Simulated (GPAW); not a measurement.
# Deformation density of RbCaH₃

RbCaH₃ in the cubic space group Pm3̄m, with a = 4.536 Å. Plotted is the PBE density from GPAW (a 550 eV cutoff and 5 × 5 × 5 k-points) minus the superposed densities of free spherical atoms, in a plane that holds the shortest Ca–H distance. The cell and the atoms were relaxed with PBE first. Red marks more electrons than in the free atoms, blue fewer; grey discs hide the 0.65 Å about each nucleus in or near the plane.

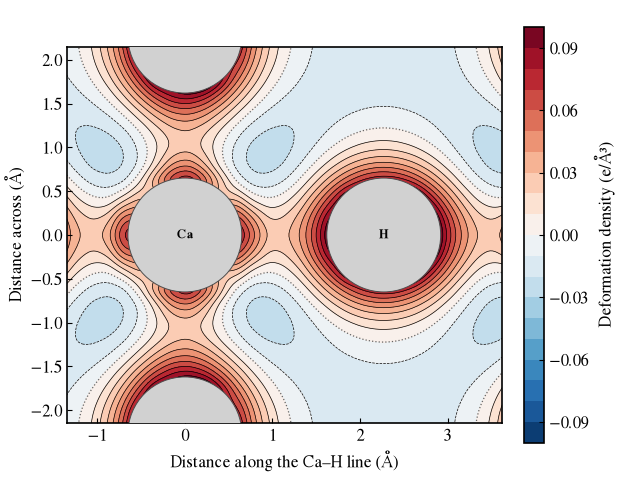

Ca and H are 2.27 Å apart. Halfway between them the deformation density is 0.027 e/Å³. With so little density gathered halfway the bonding is mostly ionic. Summed over the region nearest to each atom, the charges are H −0.14 e, Ca +0.12 e and Rb +0.30 e (positive: electrons lost). In the whole cell, more than half an ångström from the nuclei, the deformation density runs from −0.037 to 0.130 e/Å³. The structure is taken as given: this run doesn't tell whether it is the form that the compound takes at room conditions.

Unless a measurement is named, the values are calculated.

Cost of the run (GPAW, SCF and density, PBE, RbCaH3, 5 atoms, k-mesh 5×5×5, cutoff 550 eV): 13 s of wall time on 4 MPI ranks of Arm Neoverse V1, overloaded host.
